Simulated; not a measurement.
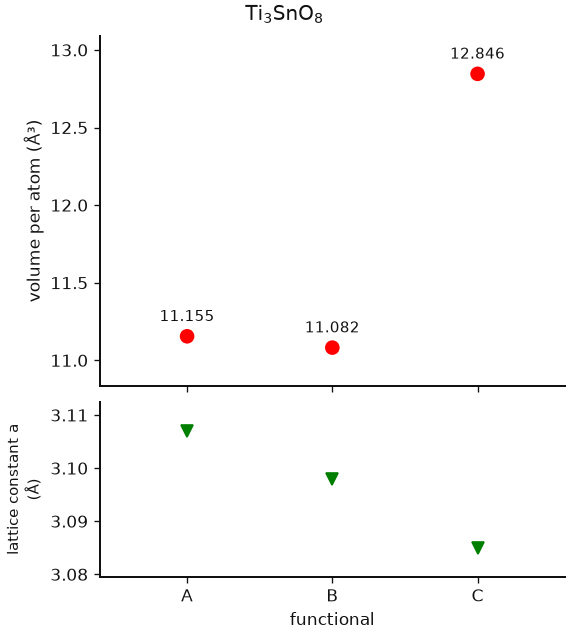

The picture above shows the volume per atom by functional, with the lattice constant a below, for Ti₃SnO₈. The labels are replaced by letters. In alphabetical order the cases are: PBE; PBEsol; r2SCAN.

Calculation: relaxed lattice of one prototype by several density functionals, zero stress, symmetry kept, spin-unpolarised plane waves.

prototype tetragonal host; atoms in cell 12; periodic directions 3.

Which letter stands for which functional?

Answer. A: r2SCAN (11.2 Å³); B: PBEsol (11.1 Å³); C: PBE (12.8 Å³).

Time and hardware: 3 timed runs behind this took 26 s to 1.7 min of wall time each, on one NVIDIA H100 GPU, with 2 threads of AMD EPYC 7R13 (Zen 3). Shared machines; development build.
